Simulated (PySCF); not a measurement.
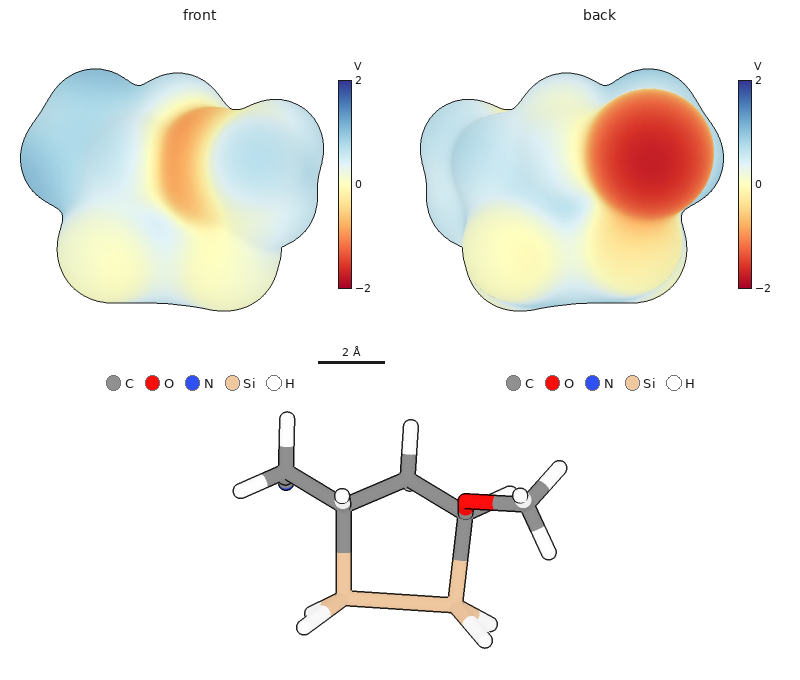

C$_{6}$H$_{13}$NOSi$_{2}$. The electrostatic potential painted on the density surface at 0.001 e/bohr³, seen from the front and from behind; the colour scale runs from red (negative) to blue (positive). The bare structure is drawn below in the same view.

Geometry: GFN2-xTB.

Level of theory: PBE0/pcSseg-1, SCF density, gas phase, non-relativistic in PySCF.

```xyz
23

C    -3.2236    0.4575    0.4292
O    -1.9061    0.5747   -0.0199
C    -0.9492   -0.0636    0.8333
C     0.3881    0.6557    0.6494
C     0.9252    0.4901   -0.7753
C     2.2777    1.1969   -0.9384
C     3.2667    0.6695   -0.0371
N     4.0427    0.2490    0.6907
Si    0.9526   -1.3865   -1.2080
Si   -0.7468   -1.9010    0.2670
H    -3.3564    0.9419    1.4060
H    -3.8523    0.9542   -0.3080
H    -3.5299   -0.5919    0.5198
H    -1.2713    0.0570    1.8769
H     1.1035    0.2463    1.3692
H     0.2571    1.7193    0.8763
H     0.2185    0.9905   -1.4451
H     2.1790    2.2703   -0.7370
H     2.6458    1.0725   -1.9611
H     2.2805   -1.9349   -0.9113
H     0.7596   -1.5273   -2.6578
H    -2.0187   -2.3826   -0.2807
H    -0.4475   -2.7306    1.4411
```

Which sites attract a positive test charge, and which a negative one?

A positive charge is drawn to the negative regions and a negative charge to the positive ones. The most negative region (about −1.7 V) lies over N8, the most positive (about +1.0 V) over H18 and H19. N8 is a likely acceptor of a hydrogen bond.

The PBE0/pcSseg-1 NMR shielding run behind this (23 atoms in its input) took 86 s (wall time) on one thread of Arm Neoverse V1, with a peak memory of 1.2 GiB. The host was shared, so the time is rough.
